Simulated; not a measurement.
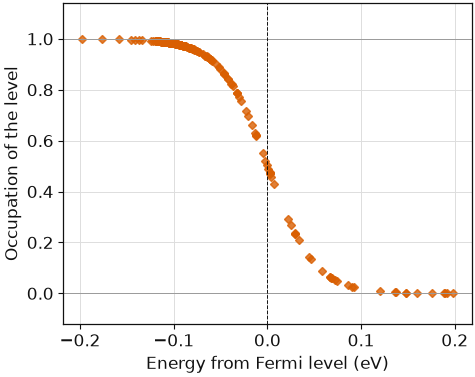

Occupations of the one-electron levels of the k mesh against their energy, from a run on TmAs, space group Pm-3m (No. 221), 2 atoms in the cell, with the program.

**Name the smearing function and its width.**

Fermi-Dirac smearing with a width of 0.025 eV. The occupations stay between 0 and 1 and have long exponential tails; the slope at the Fermi level is 1/(4 × width).

The run behind this (2 atoms in its input) needed 39 s of wall time on 2 threads of Arm Neoverse V2, with a peak memory of 0.5 GiB. The host was shared, and the program was a development build.
